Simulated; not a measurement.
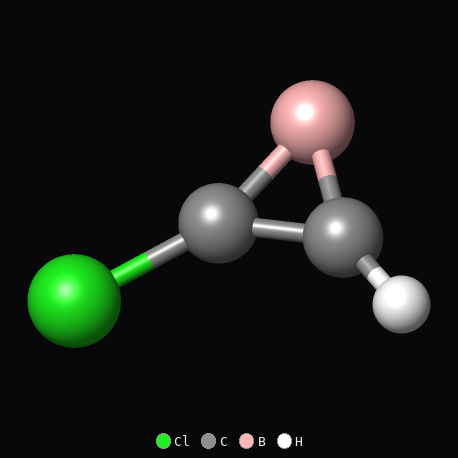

Ball-and-stick drawing of a structure. Every bond is drawn as one stick, whatever its order.

Charge 0, doublet. Computed geometry: PBE-D4/def2-SVP optimisation. No frequency run is at hand to confirm it as a minimum.

### Count the atoms of each element.

C₂HBCl, 5 atoms: 2 carbon, 1 hydrogen, 1 boron and 1 chlorine.

### How many atoms are distinct by symmetry?

5: 1 Cl, 1 C, 1 B, 1 C, 1 H.

### Which point group does it belong to?

Cs.

### Count the bonded pairs by element.

2 C–B, 1 C–Cl, 1 C–H, 1 C–C. Sticks follow a distance rule.

Time and hardware: the run behind this (5 atoms in its input) took 9.5 s of wall time on 2 threads of Arm Neoverse V1. The host was shared with other jobs. The program was a development build.
